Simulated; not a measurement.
**C₆H₁₅F₃InP: density, localisation and related maps**

The calculation's input:

```
crystal:
  periodic: [false, false, false]
  atoms:
    - {symbol: C, position_ang: [1.570555, 2.253961, 0.557578]}
    - {symbol: C, position_ang: [0.688868, 1.210207, 1.230268]}
    - {symbol: P, position_ang: [-0.064507, 0.041822, 0.054884]}
    - {symbol: C, position_ang: [-1.278590, 0.985490, -0.919676]}
    - {symbol: C, position_ang: [-1.955314, 0.155102, -2.002201]}
    - {symbol: C, position_ang: [-1.005890, -1.163551, 1.042324]}
    - {symbol: C, position_ang: [-0.119555, -2.083221, 1.871732]}
    - {symbol: In, position_ang: [1.699041, -1.098543, -1.440108]}
    - {symbol: F, position_ang: [1.005475, -0.843367, -3.261353]}
    - {symbol: F, position_ang: [1.700412, -2.964677, -0.823241]}
    - {symbol: F, position_ang: [3.352696, -0.110060, -1.051211]}
    - {symbol: H, position_ang: [1.001657, 2.883626, -0.129513]}
    - {symbol: H, position_ang: [2.010052, 2.909120, 1.311808]}
    - {symbol: H, position_ang: [2.384597, 1.780975, 0.003145]}
    - {symbol: H, position_ang: [1.280471, 0.608841, 1.926002]}
    - {symbol: H, position_ang: [-0.120179, 1.670732, 1.807995]}
    - {symbol: H, position_ang: [-0.731720, 1.818406, -1.370065]}
    - {symbol: H, position_ang: [-2.005173, 1.415533, -0.221422]}
    - {symbol: H, position_ang: [-1.220825, -0.248589, -2.703139]}
    - {symbol: H, position_ang: [-2.525589, -0.674768, -1.579893]}
    - {symbol: H, position_ang: [-2.653720, 0.777733, -2.564176]}
    - {symbol: H, position_ang: [-1.711455, -0.604614, 1.666987]}
    - {symbol: H, position_ang: [-1.596847, -1.748891, 0.332505]}
    - {symbol: H, position_ang: [-0.737164, -2.794187, 2.423399]}
    - {symbol: H, position_ang: [0.562807, -2.650010, 1.233852]}
    - {symbol: H, position_ang: [0.469896, -1.527077, 2.603508]}
basis:
  gaussian: {orbitals: def2-TZVPP}
hamiltonian: {xc: pbe0, dispersion: d4}
output: {orbitals: {seedname: orbitals}}
```

Run with:

```sh
dft run in.yaml --threads 11 --pin off --events-out ev --progress --plain --max-ram 174080MiB --backend cuda --devices 0, --max-vram 75GiB
```

Geometry: PBE0-D4/def2-TZVP; core potentials replace the inner electrons of In.

All numbers below come from RKS PBE0-D4/def2-TZVPP.

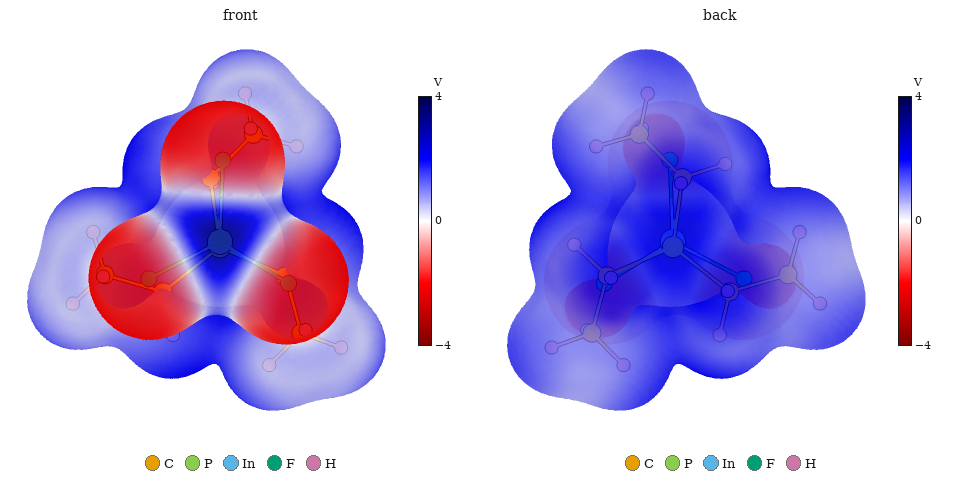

Figure 1. The electrostatic potential painted on the density surface at 0.004 e/bohr³, seen from the front and from behind; the colour scale runs from red (negative) to blue (positive).

Which sites attract a positive test charge, and which a negative one?

A positive charge is drawn to the negative regions and a negative charge to the positive ones. The most negative region (about −2.2 V) lies over F9, F10 and F11, the most positive (about +2.9 V) over In8.

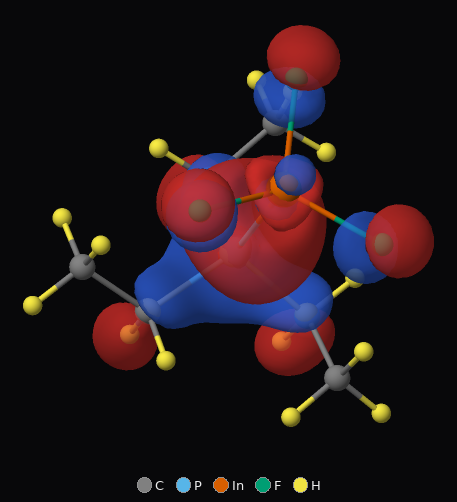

Figure 2. One frontier orbital at ±0.1 Å⁻³ᐟ² (blue and red are the two phases), seen at a tilt.

Which orbital is it: HOMO or LUMO?

The HOMO, at −8.37 eV. By Hirshfeld shares it lies mainly on P3 (about 30 %), In8 (about 15 %), F10 (about 10 %), F9 (about 10 %) and F11 (about 10 %).

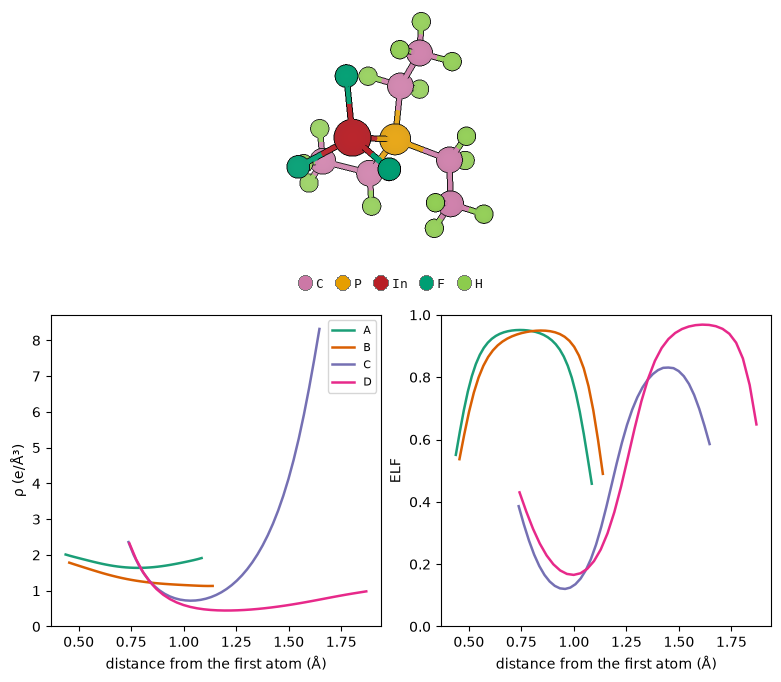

Figure 3. Electron density and electron localisation function along straight lines between neighbouring atoms. The curves leave out the atomic cores. The structure is drawn too.

Which curve belongs to which contact (C–C, C–P, In–F and In–P)? The first atom named is at distance zero.

Curve A: C–C (1.52 Å): the density is about 1.6 e/Å³ at the midpoint; the ELF peaks at about 0.95 between the atoms, as expected for localised, covalent bonding. Curve B: C–P (1.82 Å): the density is about 1.2 e/Å³ at the midpoint; the ELF peaks at about 0.95 between the atoms, as expected for a shared electron pair. Curve C: In–F (1.97 Å): the density is about 0.75 e/Å³ at the midpoint; the ELF peaks at about 0.85 in the valence shell of F, 0.5 Å from its nucleus, and drops to about 0.10 between the two atoms. Curve D: In–P (2.58 Å): ρ is about 0.46 e/Å³ halfway; the ELF peaks at about 0.95 in the valence shell of P, 1.0 Å from its nucleus, and drops to about 0.15 between the two atoms.

Run time: the PBE0-D4/def2-TZVPP single point behind this (26 atoms in its input) took 2.6 s of wall time on one NVIDIA H100 GPU, with 11 threads of AMD EPYC 7R13. The host was shared, and the program was a development build.
